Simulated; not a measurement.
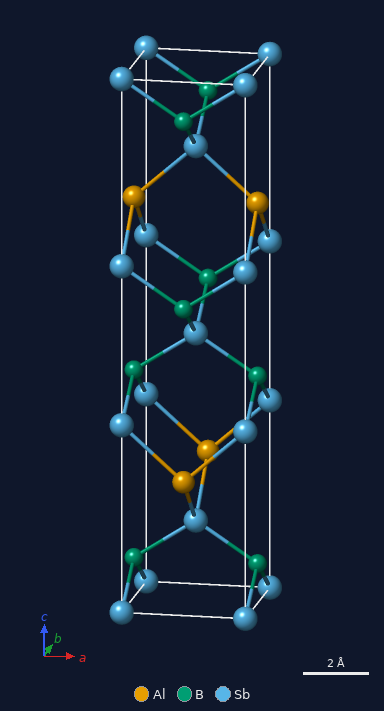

The crystal in a ball-and-stick representation, seen slightly off an axis. The conventional unit cell is outlined; an atom on or near a face, edge or corner is repeated at each equivalent position. Cell: a = 3.92 Å, b = 3.92 Å, c = 17.15 Å, α = 90.00°, β = 90.00°, γ = 90.00°.

Provenance: a structure type filled with these elements by a generator (whether the compound takes this form wasn't checked). Earlier steps of the study, as a rule a relaxation of our own, may have changed the cell and positions, so they can lie some per cent off the listed ones. A calculation with the program used it as input.

Q: Explain the picture.

A: Composition: AlB2Sb3. Space group I-4m2 (No. 119), lattice body-centred tetragonal. One cell contains 2 Al, 4 B, 6 Sb, 12 atoms in all. About every Al there are four Sb in a distorted tetrahedral arrangement at about 2.6 Å. B is coordinated by four Sb in a tetrahedral arrangement at about 2.3 Å. Sb takes two kinds of site: 4e with two Al and two B in a distorted tetrahedral arrangement (about 2.6 Å to Al, 2.3 Å to B); 2a with four B in a tetrahedral arrangement at about 2.3 Å. The bonds build a three-dimensional framework.

Calculation details: unnamed code, DFT PBE, scalar-relativistic, plane waves, PAW; plane waves up to 420 eV, k-points about 0.19 Å⁻¹ apart, Gaussian smearing of 0.01 eV, no spin polarisation.

Q: What is the electronic character?

A: A semiconductor at this level, with a gap of 0.25 eV, direct.

Q: What charge does Bader's analysis assign to each element?

A: Al +1.72 e; B -0.41 e; Sb -0.70 to +0.49 e.

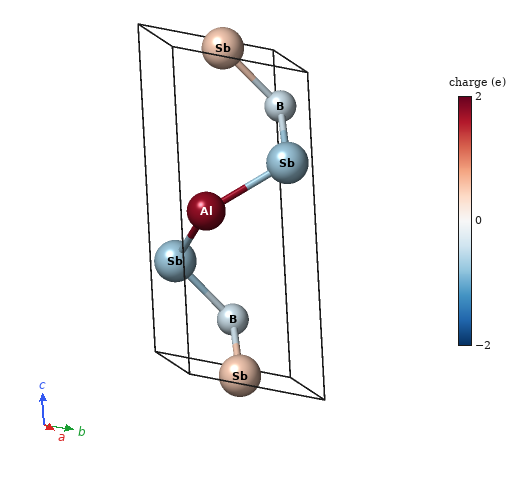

The atoms coloured by those charges. The run's cell of 6 atoms is drawn in a reduced setting, so axes and origin can differ from the first picture.

Q: Is the structure relaxed at this level of theory?

A: Yes. All forces vanish to within 0.01 eV/Å. The pressure is 0.0 GPa, close to zero.

Cost: the PBE single point behind this (6 atoms in its input) needed 10 min (wall time) on one thread of Intel Xeon at 2.5 GHz (Skylake/Cascade Lake), with a peak memory of 1.2 GiB. Launch command: `dft run input.yaml --threads 1 --pin off --max-ram 2560MiB --backend cpu --events-out ev --progress --plain --runs-dir out`. The host was shared, so the time is rough. The program was a development build.
